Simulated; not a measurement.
# Pt(111) / 5.0 Å / 5 layers Tc(0001) / 4.5 Å / Pt(111): current against voltage, part 2 of 2

Does scattering inside the middle film matter for Pt(111) / 5.0 Å / 5 layers Tc(0001) / 4.5 Å / Pt(111)?

unnamed code; plane-wave DFT, PBE, PAW files; density and current solved under bias between two reservoirs (Landauer), atoms on ideal sites; PAW set dft+soft_1.

So far. Step 2 (With a voltage probe of 50 meV): The biased cycles converged, and the potential of a lead differs from one period to the next by at most 29 meV, within some hundredths of an eV as wanted.

## 3. Coherent transport alone

The probe is taken away, which leaves coherent transport: elastic scattering and the film's resonances stay, the loss of phase and energy in the film goes, and states bound in the film are filled by rule, by the side they lie on.

input.yaml reads:

```yaml
crystal:
  lattice:
    - [2.7731313745, 0.0, 0.0]
    - [-1.3865656872, 2.4016022183, 0.0]
    - [0.0, 0.0, 77.3721246994]
  atoms:
    - { symbol: Pt, position: [0.0, 0.0, 0.0904718596] }
    - { symbol: Pt, position: [0.3333333333, 0.6666666667, 0.1197363045] }
    - { symbol: Pt, position: [0.6666666667, 0.3333333333, 0.1490007495] }
    - { symbol: Pt, position: [0.0, 0.0, 0.1782651945] }
    - { symbol: Pt, position: [0.3333333333, 0.6666666667, 0.2075296395] }
    - { symbol: Pt, position: [0.6666666667, 0.3333333333, 0.2367940844] }
    - { symbol: Pt, position: [0.0, 0.0, 0.2660585294] }
    - { symbol: Pt, position: [0.3333333333, 0.6666666667, 0.2953229744] }
    - { symbol: Pt, position: [0.6666666667, 0.3333333333, 0.3245874193] }
    - { symbol: Pt, position: [0.0, 0.0, 0.3538518643] }
    - { symbol: Pt, position: [0.3333333333, 0.6666666667, 0.3831163093] }
    - { symbol: Tc, position: [0.6666666667, 0.3333333333, 0.4477390661] }
    - { symbol: Tc, position: [0.3333333333, 0.6666666667, 0.475485102] }
    - { symbol: Tc, position: [0.6666666667, 0.3333333333, 0.5032311378] }
    - { symbol: Tc, position: [0.3333333333, 0.6666666667, 0.5309771737] }
    - { symbol: Tc, position: [0.6666666667, 0.3333333333, 0.5587232096] }
    - { symbol: Pt, position: [0.0, 0.0, 0.6168836907] }
    - { symbol: Pt, position: [0.3333333333, 0.6666666667, 0.6461481357] }
    - { symbol: Pt, position: [0.6666666667, 0.3333333333, 0.6754125807] }
    - { symbol: Pt, position: [0.0, 0.0, 0.7046770256] }
    - { symbol: Pt, position: [0.3333333333, 0.6666666667, 0.7339414706] }
    - { symbol: Pt, position: [0.6666666667, 0.3333333333, 0.7632059156] }
    - { symbol: Pt, position: [0.0, 0.0, 0.7924703605] }
    - { symbol: Pt, position: [0.3333333333, 0.6666666667, 0.8217348055] }
    - { symbol: Pt, position: [0.6666666667, 0.3333333333, 0.8509992505] }
    - { symbol: Pt, position: [0.0, 0.0, 0.8802636955] }
    - { symbol: Pt, position: [0.3333333333, 0.6666666667, 0.9095281404] }
kpoints:
  mp_grid: { grid: [8, 8, 1] }
hamiltonian:
  xc: pbe
  pseudopotentials: { kind: paw, paw: { Pt: "soft_1/Pt.paw" } }
scf:
  occupations: { method: fermi_dirac, width: 0.1 }
  max_iter: 80
output:
  current_voltage:
    leads: [[4, 5], [20, 21]]
    bias: [0.5]
    kmesh: [16, 16]
    de: 0.036
    electrode_ends: [10, 16]
  write_potential: true
  write_density: true
  volumetric_format: npy
```

Launch:

```sh
$ dft run input.yaml --threads 4 --pin off --max-ram 15360MiB --backend cpu --events-out ev --progress --plain --runs-dir out
```

Numbers of over 12 decimals in the logs are rounded to 6 here.

Log:

```text
[...]
Crystal: 27 atoms, lattice volume = 515.295 Å³
Basis set: ecut = 500 eV, 12907 PW (Γ)
Bands: 283, of which v1, the nominal top of the filled ones, is band 236 counted from 1 (235 counted from 0)
Symmetry: 6 space group operations
[...]
k-points: 10 of 64 (time reversal used)
[...]
SCF iter   1: F=—  HF=-302585.260170 eV  |F-HF|=—  |Δ(HF+E_count)|=         —  Δρ=1.99e-1  dr2=3.27e4  ethr=3.10e-3  ⟨swp⟩=6.7  Hψ=10312  notcnv=0  defer=74
[...]
SCF iter  18: F=-302529.703121 eV  HF=-302529.703121 eV  |F-HF|=6.94e-8  |Δ(HF+E_count)|=   1.79e-8  Δρ=1.78e-6  dr2=7.21e-8  ethr=2.12e-11  ⟨swp⟩=12.3  Hψ=10035  notcnv=0
SCF 1 converged in 18 iterations: F = -302529.703121 eV  dr2 = 7.21e-8
[...]
bias +0 V, iteration  1: dr2 1.95e-1 eV, mean Fermi level 16.9758 eV
bias +0 V, iteration  2: dr2 1.28e-2 eV, mean Fermi level 16.9744 eV
bias +0 V, iteration  3: dr2 2.64e-3 eV, mean Fermi level 16.9761 eV
bias +0 V, iteration  4: dr2 3.08e-4 eV, mean Fermi level 16.9766 eV
bias +0 V, iteration  5: dr2 1.10e-4 eV, mean Fermi level 16.9771 eV
bias +0 V, iteration  6: dr2 1.90e-5 eV, mean Fermi level 16.9770 eV
bias +0 V, iteration  7: dr2 5.45e-6 eV, mean Fermi level 16.9770 eV
bias +0 V, iteration  8: dr2 3.60e-7 eV, mean Fermi level 16.9769 eV
bias +0 V, iteration  9: dr2 4.57e-8 eV, mean Fermi level 16.9769 eV
bias +0.5 V, iteration  1: dr2 2.98e3 eV, mean Fermi level 17.0183 eV
bias +0.5 V, iteration  2: dr2 5.32e2 eV, mean Fermi level 17.0032 eV
bias +0.5 V, iteration  3: dr2 2.00e1 eV, mean Fermi level 16.9909 eV
bias +0.5 V, iteration  4: dr2 1.94e0 eV, mean Fermi level 16.9948 eV
bias +0.5 V, iteration  5: dr2 6.68e-1 eV, mean Fermi level 16.9910 eV
bias +0.5 V, iteration  6: dr2 3.91e-1 eV, mean Fermi level 16.9920 eV
bias +0.5 V, iteration  7: dr2 9.97e-2 eV, mean Fermi level 16.9921 eV
bias +0.5 V, iteration  8: dr2 7.90e-4 eV, mean Fermi level 16.9925 eV
bias +0.5 V, iteration  9: dr2 1.12e-3 eV, mean Fermi level 16.9926 eV
bias +0.5 V, iteration 10: dr2 4.14e-4 eV, mean Fermi level 16.9931 eV
bias +0.5 V, iteration 11: dr2 1.79e-4 eV, mean Fermi level 16.9933 eV
bias +0.5 V, iteration 12: dr2 2.30e-5 eV, mean Fermi level 16.9932 eV
bias +0.5 V, iteration 13: dr2 8.01e-6 eV, mean Fermi level 16.9931 eV
bias +0.5 V, iteration 14: dr2 1.42e-6 eV, mean Fermi level 16.9931 eV
bias +0.5 V, iteration 15: dr2 1.99e-7 eV, mean Fermi level 16.9931 eV
bias +0.5 V, iteration 16: dr2 3.58e-8 eV, mean Fermi level 16.9931 eV
transmission: 186 of 1860 steps passed
transmission: 372 of 1860 steps passed
[...]
transmission: 1860 of 1860 steps passed
[...]
SCF converged after 18 iterations
Free energy (F): -302529.703121 eV
[...]
Internal energy: -302528.204100 eV  (E = F + TS)
E sigma→0 (E₀):  -302528.953611 eV
Entropy (-TS):   -1.499021 eV (-55.519 meV/atom)
Fermi energy:    16.972568 eV
[...]
--- Band table (eV; the first three rows and the last of 10) ---
  k-point 0: bands = [... 232 lower, 15.7992, 15.8825, 16.0152, 16.0152, 16.0608, 16.0608, 16.0614, 16.0614, ... 43 higher]
  k-point 1: bands = [... 232 lower, 15.8940, 15.9310, 15.9572, 16.0026, 16.0966, 16.0971, 16.1116, 16.2607, ... 43 higher]
  k-point 2: bands = [... 232 lower, 16.0332, 16.0483, 16.1833, 16.1837, 16.3179, 16.4660, 16.4667, 16.6005, ... 43 higher]
  k-point 9: bands = [... 232 lower, 17.0086, 17.0088, 17.0263, 17.0269, 17.8548, 18.6467, 18.6627, 19.2639, ... 43 higher]
--- Current–voltage curve ---
[...]
electrodes : end at 29.64 and 47.73 Å
  density    : 302 bands, filled at a thermal energy of 1.000e-1 eV; current at 300 K
[...]
At 0 V the conductance is 5.5902e-6 S, 8.3937e13 S/m².
  At 0.5 V, more electrons lie in bound states, which couple to no lead and are filled by their side, than have moved since 0 V: before a thin film that holds them the field can be low. See output.current_voltage.electrode_ends.
```

Elapsed: 13 min, on 4 threads of Arm Neoverse V1, shared host; peak memory 4.6 GiB.

This step gave:

- conductance at 0 V: 8.39e13 S/m²
- conductance at 0 V per cell: 0.07215 G₀
- current at 0.5 V: 3.01e-6 A
- voltage drop at 0.5 V: 0.4908 V
- I/V at the lowest positive bias, per cell: 0.07763 G₀

Cell area 6.660 Å². The current through one cell, I by bias:

```
bias (V)  current through one cell, I (μA)
   0.000                                 0
   0.500                              3.01
```

Curves for up to five of the biases; the window between the two Fermi levels is ±V/2. The transmission per spin, zone mean by energy, zero at the mean Fermi level; read off at these points:

```
energy (eV)     0 V   0.5 V
     -0.540       -  0.0695
     -0.432       -  0.0753
     -0.288  0.0624  0.0432
     -0.252  0.0673  0.0750
     -0.180  0.0464   0.125
     -0.144   0.101  0.0779
     -0.072   0.126  0.0748
      0.000  0.0617   0.114
      0.072  0.0876  0.0511
      0.180  0.0407  0.0567
      0.288  0.0600  0.0976
      0.432       -  0.0913
      0.540       -   0.114
```

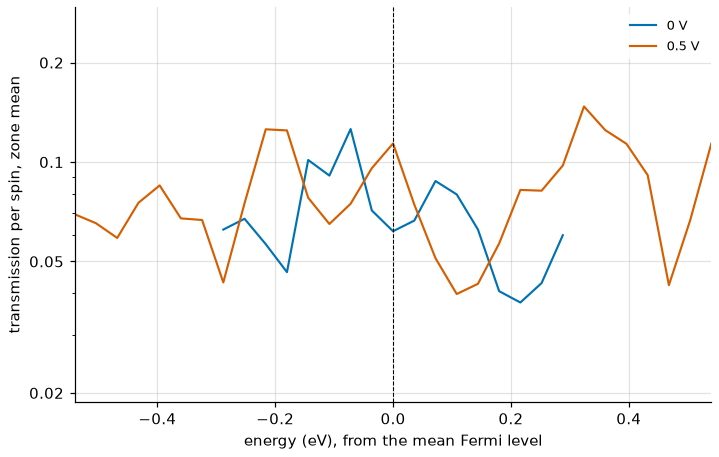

Transmission per spin, zone mean against energy.

Table of open channels of the leads at 0 V, zone mean by energy, zero at the Fermi level:

```
energy (eV)  channels left  channels right
     -0.288           1.91            1.91
     -0.252           1.91            1.91
     -0.216           1.81            1.81
     -0.180              2               2
     -0.144           2.05            2.05
     -0.108           1.98            1.98
     -0.072              2               2
     -0.036           1.98            1.98
      0.000           1.84            1.84
      0.036           1.82            1.82
      0.072           1.62            1.62
      0.108           1.35            1.35
      0.144           1.30            1.30
      0.180           1.23            1.23
      0.216           1.16            1.16
      0.252           1.09            1.09
      0.288           1.07            1.07
```

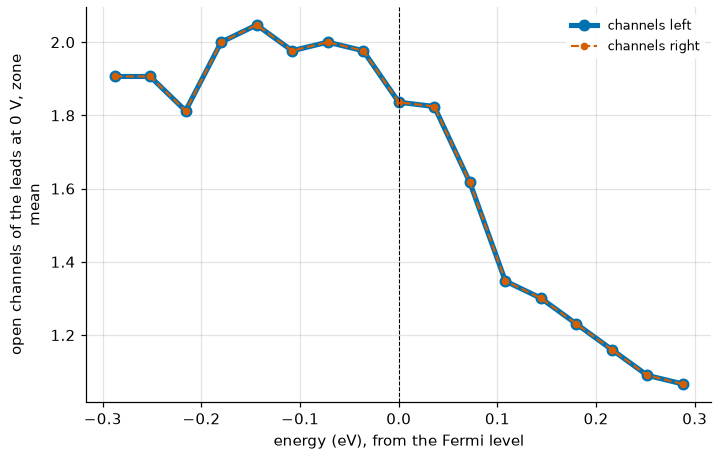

Open channels of the leads at 0 V, zone mean against energy.

Table of Hartree potential energy less that at 0 V, planar mean, 0.5 V by z:

```
z (Å)  Hartree potential energy less that at 0 V, planar mean, 0.5 V (eV)
    0                                                              0.0137
    5                                                               0.240
   10                                                               0.266
   15                                                               0.262
   20                                                               0.261
   25                                                               0.265
   30                                                               0.260
   35                                                             -0.0460
   40                                                              -0.117
   45                                                             -0.0948
   50                                                              -0.233
   55                                                              -0.230
   60                                                              -0.228
   65                                                              -0.232
   70                                                              -0.233
   75                                                             -0.0960
```

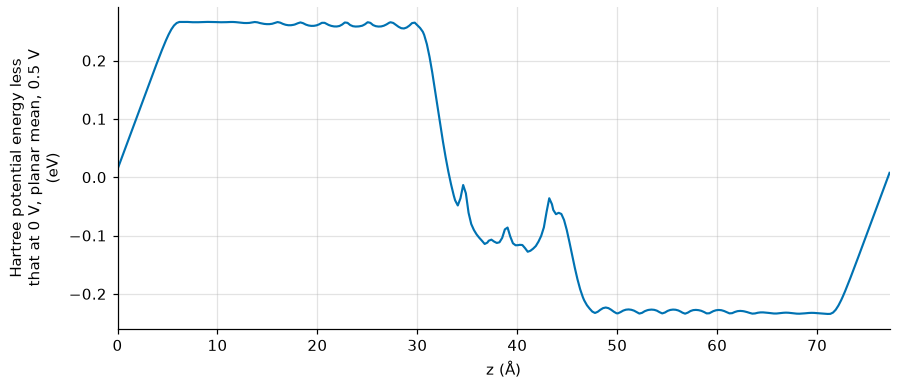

Hartree potential energy less that at 0 V, planar mean, 0.5 V against z.

The conductance at 0 V is 8.4e13 S/m², 0.84 % under the 8.5e13 S/m² of the last finished run.

## 4. What came out

| Property | Result |
| --- | --- |
| conductance at 0 V, with the probe | 8.5e13 S/m² |
| current density at 0.5 V, with the probe | 4.27e13 A/m² |
| voltage drop at 0.5 V, with the probe | 0.491 V |

With the voltage probe the junction passes 4.3e13 A/m² at 0.5 V and has a conductance of 8.5e13 S/m² at 0 V. With 0.073 G0 per surface cell the junction lies between tunnelling and contact. 98.2 % of the bias falls between the cuts in the two leads at 0.5 V, the rest at the reservoirs. On every other k-point the current with the probe differs by up to 4.9 % (at 0.5 V), a sign, though no proof, that the mesh serves. On every other k-point the current without the probe differs by up to 5.3 % (at 0.5 V), a sign, though no proof, that the mesh serves. With the voltage probe the current at 0.5 V is 0.946 times that of coherent transport alone; a probe lets electrons enter the film and leave at another wavevector and energy, and it also changes the film's filling under bias. Spin-orbit coupling is left out, which matters for Pt. Tc(0001) is stretched by 1.2 % in plane to fit Pt(111), at its own atomic volume.

[Logs are printed without paths, hosts, clocks, repeated set-up lines and the standing remarks that a program may print on its own settings, such as how far it seeks lower states.]

[Hosts, paths, dates, database ids (printed as entryN), source tags and the programs' standing remarks are cut or masked in the printed files.]
